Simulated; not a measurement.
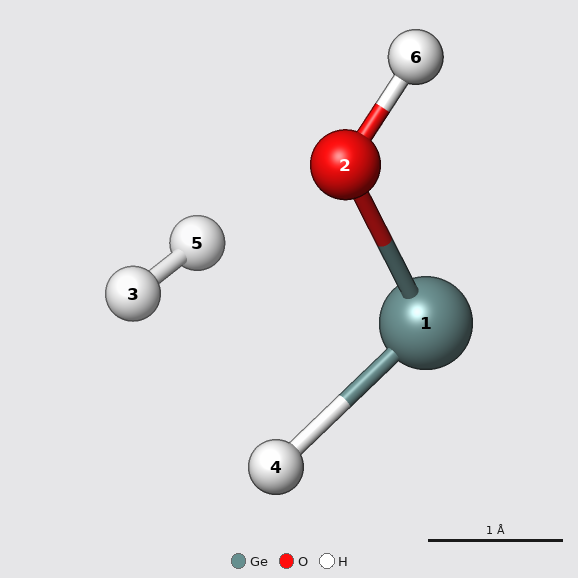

The atoms are numbered. Computed geometry: PBE0-D4/def2-TZVP optimisation.

Give the bond lengths.

```
  bond  length (Å)
Ge1–O2       1.794
Ge1–H4       1.599
 O2–H6       0.961
 H3–H5       0.753
```

Time and hardware: the PBE0-D4/def2-TZVP run behind this (6 atoms in its input) took 44 s of wall time on 2 threads of Intel Xeon Platinum 8175M. The host was shared with other jobs. The program was a development build.
